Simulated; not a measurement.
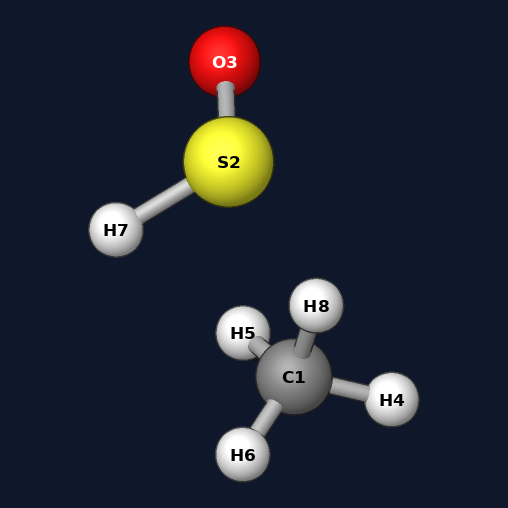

The questions are on Mulliken charges. Charge +1, singlet. The computed structure is the end point of a PBE-D4/def2-SVP optimisation. No frequency run is at hand to confirm it as a minimum. Level of theory: RKS PBE-D4/def2-SVP.

Which atom carries the highest charge (most positive or least negative)?

Answer. S2 (0.69 e).

And the lowest?

Answer. C1 (−0.22 e).

Give the Mulliken charges atom by atom.

```tsv
atom	value (e)
C1	−0.22
S2	0.69
O3	−0.19
H4	0.16
H5	0.14
H6	0.15
H7	0.16
H8	0.11
```

Mulliken values depend strongly on the basis set and can even reverse the polarity of a bond.

Cost: the run behind this (8 atoms in its input) took 18 s of wall time on 2 threads of Intel Xeon Platinum 8375C. The host was shared with other jobs. The program was a development build.
